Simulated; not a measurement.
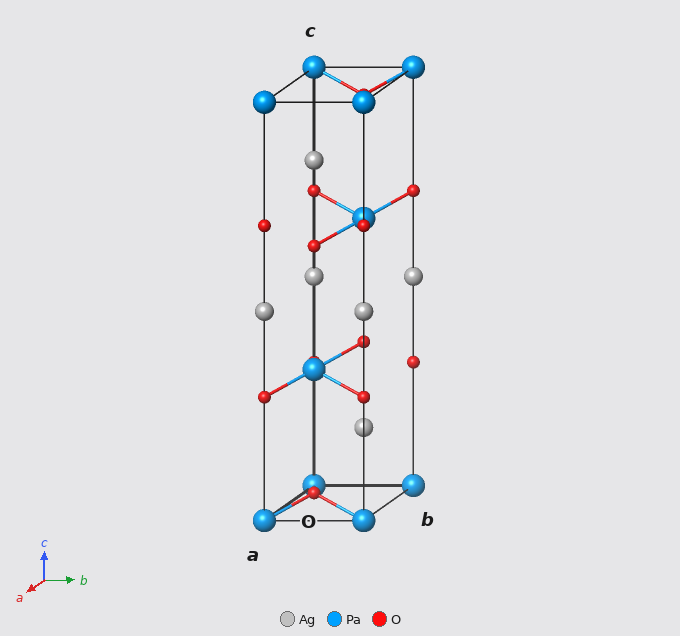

One unit cell is drawn above. Crystal: PaAgO2, the geometry relaxed at fixed volume with the program, DFT PBEsol, scalar-relativistic, plane waves, PAW; the starting structure was generated, so it need not be a known form of this composition. Geometry calculated from the standardised cell; symmetry tolerance 0.002 Å.

```yaml
crystal:
  lattice:
    - [3.68975, 0.00000, 0.00000]
    - [-1.84487, 3.19541, 0.00000]
    - [0.00000, 0.00000, 17.00751]
  atoms:
    - { symbol: Ag, position: [0.66667, 0.33333, 0.83333] }
    - { symbol: Pa, position: [0.00000, 0.00000, 0.00000] }
    - { symbol: O, position: [0.33333, 0.66667, 0.96176] }
    - { symbol: O, position: [0.00000, 0.00000, 0.70490] }
    - { symbol: Ag, position: [0.33333, 0.66667, 0.16667] }
    - { symbol: Pa, position: [0.66667, 0.33333, 0.33333] }
    - { symbol: O, position: [0.00000, 0.00000, 0.29510] }
    - { symbol: O, position: [0.66667, 0.33333, 0.03824] }
    - { symbol: Ag, position: [0.00000, 0.00000, 0.50000] }
    - { symbol: Pa, position: [0.33333, 0.66667, 0.66667] }
    - { symbol: O, position: [0.66667, 0.33333, 0.62843] }
    - { symbol: O, position: [0.33333, 0.66667, 0.37157] }
```

What is its point group?

Answer. -3m (D3d), order 12, trigonal system: one threefold axis, three twofold axes, three mirror planes, an inversion centre.

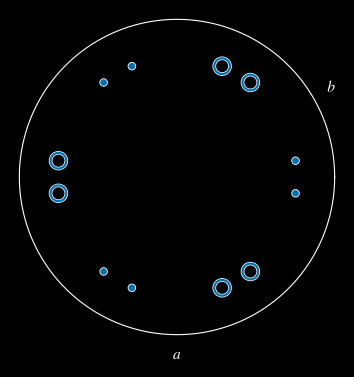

Stereographic projection: filled dots lie in the upper hemisphere, open rings in the lower. The poles are one general form. The c axis points at the viewer.

What does this class allow?

Answer. Class -3m is centrosymmetric, so neither piezoelectric nor pyroelectric; it is not chiral. Its Laue class is -3m.

Cost: the PBEsol fixed-volume relaxation behind this (4 atoms in its input) took 34 s on 4 threads (processor not recorded). The program was a development build.
